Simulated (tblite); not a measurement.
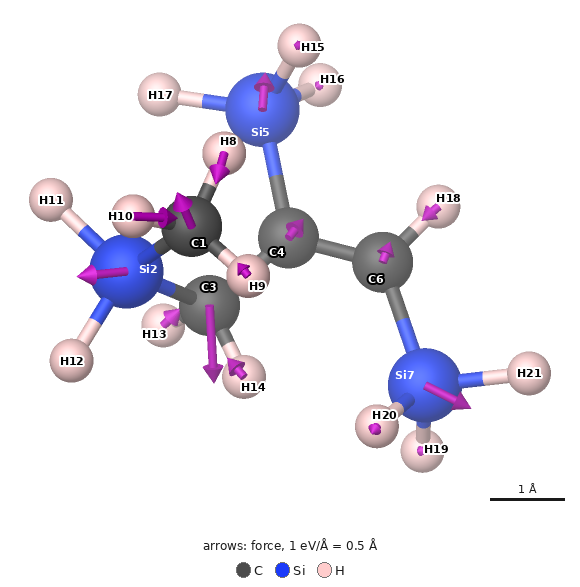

Starting geometry of C4H14Si3 with the computed forces as purple arrows. Style: ball-and-stick. Shown from a free direction.

Computed with GFN2-xTB geometry optimisation, gas phase (tblite). 

Is this structure relaxed? If not, where do the atoms go?

Answer. It isn't relaxed: the largest force vector, on C3, is 2.25 eV/Å. The final displacements have little in common with the starting forces (cosine between the two patterns 0.10). Over 181 geometry steps the energy falls by 9.71 kcal/mol. The atom that moves furthest after the best rigid fit is H15 (0.98 Å). By element the largest moves are H 0.98 Å, C 0.44 Å, Si 0.31 Å. Among the contacts that change: Si2–C3 1.847 → 1.913 Å, C1–H10 1.134 → 1.086 Å, C4–Si5 1.849 → 1.892 Å, C6–Si7 1.837 → 1.879 Å. Bond angles that change, for instance: Si2–C1–H10 105.7° → 111.3°, C4–C3–H13 114.7° → 109.6°, Si5–C4–C6 115.9° → 120.8°. Among other motions, groups turn about C4–Si5 by about 25°. Cost: 2.6 s on 1 thread of Arm Neoverse N1, on a shared host.
